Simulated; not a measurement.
# Where Rb sits on Nb(110)

Rb atoms on one face of a Nb(110) slab of four planes, one for every four atoms of the outermost plane. The atoms were relaxed with PBE with D3(BJ) dispersion. Deeper planes are drawn paler.

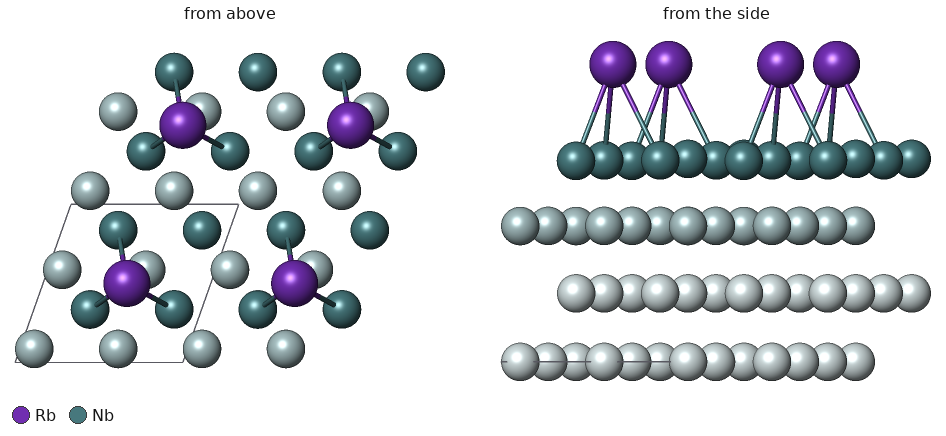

Each Rb sits in a hollow between three atoms, 3.26 Å above the outermost plane of Nb, with Rb–Nb distances of 3.63–3.75 Å. Whether another site would be lower in energy isn't told by this run.

Measured cost: 9.6 min on 4 threads of Arm Neoverse N1, shared host (relaxation of atoms and DOS, PBE-D3(BJ), RbNb16, 17 atoms, k-mesh 6×6×1, cutoff 420 eV).
